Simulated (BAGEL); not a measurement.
**C2H3FO (SMILES FC1CO1) at HF/STO-3G (density fitting with qzvpp-jkfit)**

Aim: the energy change on altering one bond length of C2H3FO at HF/STO-3G (density fitting with qzvpp-jkfit), from 2 runs. 

The results are computed with BAGEL 1.2.2.

6 further runs of the same task are left out: 5 that didn't finish, 1 set aside as unsound or not needed.

## (1) The system as given

C2H3FO: 7 atoms, total charge 0, spin state singlet. SMILES: `FC1CO1`. The coordinates come from a PBE0-D4/def2-TZVP relaxation.

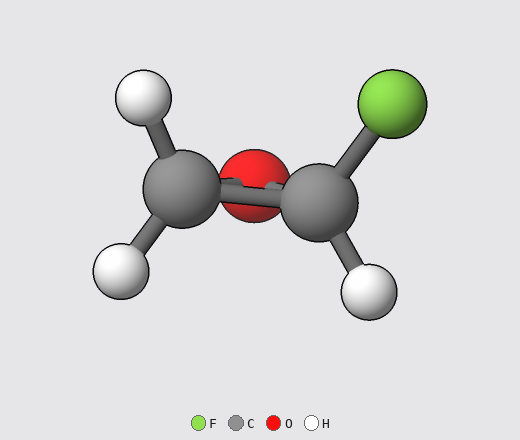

The structure, seen from a chosen angle (fluorine green, carbon grey, oxygen red, hydrogen white).

## (2) The energy at HF/STO-3G (density fitting with qzvpp-jkfit)

Contents of input.json:

```json
{ "bagel" : [

{
  "title" : "molecule",
  "basis" : "sto-3g",
  "df_basis" : "qzvpp-jkfit",
  "angstrom" : "true",
  "geometry" : [
    { "atom" : "F", "xyz" : [   -1.230100,   -1.269700,   -0.057100 ] },
    { "atom" : "C", "xyz" : [   -0.627800,   -0.077500,   -0.262000 ] },
    { "atom" : "C", "xyz" : [    0.671400,    0.163600,    0.333400 ] },
    { "atom" : "O", "xyz" : [    0.484900,   -0.107900,   -1.067700 ] },
    { "atom" : "H", "xyz" : [   -1.366000,    0.696000,   -0.457000 ] },
    { "atom" : "H", "xyz" : [    0.995700,    1.172200,    0.572500 ] },
    { "atom" : "H", "xyz" : [    1.133100,   -0.644700,    0.892200 ] }
  ]
},
{ "title" : "hf", "charge" : 0 },
{ "title" : "print", "file" : "orbitals.molden", "orbitals" : "true" }

]}
```

Run with:

```bash
$ BAGEL_NUM_THREADS=1 BAGEL input.json > input.out
```

The log of the run:

```text
* using 1 threads per process

  ===============================================================
  ===============================================================

  *** Geometry ***

  { "atom" : "F", "xyz" : [     -2.324552,     -2.399385,     -0.107903 ] },
  { "atom" : "C", "xyz" : [     -1.186370,     -0.146454,     -0.495108 ] },
  { "atom" : "C", "xyz" : [      1.268762,      0.309159,      0.630035 ] },
  { "atom" : "O", "xyz" : [      0.916328,     -0.203901,     -2.017661 ] },
  { "atom" : "H", "xyz" : [     -2.581366,      1.315249,     -0.863605 ] },
  { "atom" : "H", "xyz" : [      1.881600,      2.215137,      1.081868 ] },
  { "atom" : "H", "xyz" : [      2.141249,     -1.218306,      1.686014 ] },

  Number of auxiliary basis functions:      358

  Since a DF basis is specified, we compute 2- and 3-index integrals:
    o Being stored without compression. Storage requirement is 0.002 GB

  Number of basis functions:       23
  Number of electrons      :       32

    * METHOD: MOLECULE                             0.07

  *** RHF ***

  === Nuclear Repulsion ===
   124.0947693022

      * DIIS with orbital gradients will be used.

  === RHF iteration (sto-3g) ===
      0       -248.25343104          0.02822388           0.01
      1       -248.36774223          0.01026298           0.01
      2       -248.38148488          0.00174271           0.01
      3       -248.38243620          0.00039626           0.01
      4       -248.38248642          0.00008857           0.01
      5       -248.38248884          0.00001814           0.01
      6       -248.38248893          0.00000586           0.01
      7       -248.38248894          0.00000227           0.01
      8       -248.38248894          0.00000034           0.01
      9       -248.38248894          0.00000011           0.01
     10       -248.38248894          0.00000003           0.01
     11       -248.38248894          0.00000001           0.01
    * SCF iteration converged.

    * Permanent dipole moment:
           (    0.032069,    -0.437927,    -0.453517) a.u.

    * METHOD: HF                                   0.12

    * METHOD: PRINT                                0.00

  ===============================================================
```

Run time: 0.36 s. Hardware: 1 thread of Arm Neoverse V2, shared host.

## (3) The distorted shape

Contents of calc.json:

```json
{ "bagel" : [

{
  "title" : "molecule",
  "basis" : "sto-3g",
  "df_basis" : "qzvpp-jkfit",
  "angstrom" : true,
  "geometry" : [
    { "atom" : "F", "xyz" : [      -1.711943,      -2.223467,       0.106821 ] },
    { "atom" : "C", "xyz" : [      -0.627800,      -0.077500,      -0.262000 ] },
    { "atom" : "C", "xyz" : [       0.671400,       0.163600,       0.333400 ] },
    { "atom" : "O", "xyz" : [       0.484900,      -0.107900,      -1.067700 ] },
    { "atom" : "H", "xyz" : [      -1.366000,       0.696000,      -0.457000 ] },
    { "atom" : "H", "xyz" : [       0.995700,       1.172200,       0.572500 ] },
    { "atom" : "H", "xyz" : [       1.133100,      -0.644700,       0.892200 ] }
  ]
},

{
  "title" : "hf",
  "charge" : 0
},

{
  "title" : "print",
  "file" : "orbitals.molden",
  "orbitals" : true
}

]}
```

Run with:

```bash
$ BAGEL_NUM_THREADS=1 BAGEL calc.json > calc.out
```

The log of the run:

```text
* using 1 threads per process

  ===============================================================
  ===============================================================

  *** Geometry ***

  { "atom" : "F", "xyz" : [     -3.235103,     -4.201744,      0.201862 ] },
  { "atom" : "C", "xyz" : [     -1.186370,     -0.146454,     -0.495108 ] },
  { "atom" : "C", "xyz" : [      1.268762,      0.309159,      0.630035 ] },
  { "atom" : "O", "xyz" : [      0.916328,     -0.203901,     -2.017661 ] },
  { "atom" : "H", "xyz" : [     -2.581366,      1.315249,     -0.863605 ] },
  { "atom" : "H", "xyz" : [      1.881600,      2.215137,      1.081868 ] },
  { "atom" : "H", "xyz" : [      2.141249,     -1.218306,      1.686014 ] },

  Number of auxiliary basis functions:      358

  Since a DF basis is specified, we compute 2- and 3-index integrals:
    o Being stored without compression. Storage requirement is 0.002 GB

  Number of basis functions:       23
  Number of electrons      :       32

    * METHOD: MOLECULE                             0.07

  *** RHF ***

  === Nuclear Repulsion ===
   104.9369094952

      * DIIS with orbital gradients will be used.

  === RHF iteration (sto-3g) ===
      0       -247.75734286          0.02635930           0.01
      1       -247.68411154          0.03582866           0.01
      2       -248.07709250          0.00489974           0.01
      3       -248.07998185          0.00286264           0.01
      4       -248.08166330          0.00062634           0.01
      5       -248.08182037          0.00028385           0.01
      6       -248.08185049          0.00008137           0.01
      7       -248.08185317          0.00002305           0.01
      8       -248.08185346          0.00001822           0.01
      9       -248.08185375          0.00001379           0.01
     10       -248.08185407          0.00000779           0.01
     11       -248.08185417          0.00000327           0.01
     12       -248.08185419          0.00000163           0.01
     13       -248.08185419          0.00000083           0.01
     14       -248.08185419          0.00000041           0.01
     15       -248.08185419          0.00000019           0.01
     16       -248.08185419          0.00000011           0.01
     17       -248.08185419          0.00000009           0.01
     18       -248.08185419          0.00000007           0.01
     19       -248.08185419          0.00000006           0.01
     20       -248.08185419          0.00000003           0.01
     21       -248.08185419          0.00000002           0.01
     22       -248.08185419          0.00000001           0.01
    * SCF iteration converged.

    * Permanent dipole moment:
           (   -0.248682,    -0.766382,    -0.355654) a.u.

    * METHOD: HF                                   0.20

    * METHOD: PRINT                                0.00

  ===============================================================
```

It took 0.44 s on 1 thread of Arm Neoverse V2, shared host.

## (4) Results

Level: HF/STO-3G (density fitting with qzvpp-jkfit).

| quantity | value |
| --- | --- |
| first shape: total energy | -248.38249 Eh |
| first shape: dipole moment | 1.60 D |
| first shape: HOMO energy | -10.11 eV |
| first shape: LUMO energy | 12.26 eV |
| first shape: HOMO–LUMO gap | 22.37 eV |
| distorted shape: total energy | -248.08185 Eh |
| distorted shape: dipole moment | 2.24 D |
| distorted shape: HOMO energy | -6.43 eV |
| distorted shape: LUMO energy | 2.77 eV |
| distorted shape: HOMO–LUMO gap | 9.20 eV |
| energy change with the F1–C2 bond stretched from 1.351 to 2.432 Å | 8.181 eV |

What this shows: One bond (distorted shape) is far stretched, which a spin-restricted single reference describes badly; a broken-symmetry solution may lie lower. With the F1–C2 bond stretched from 1.351 to 2.432 Å the energy rises by 8.18 eV (189 kcal/mol). The first shape isn't relaxed at this level, so the change isn't measured from a minimum. A restricted reference can't describe the breaking bond well at this length. The minimal basis adds a large error of its own.
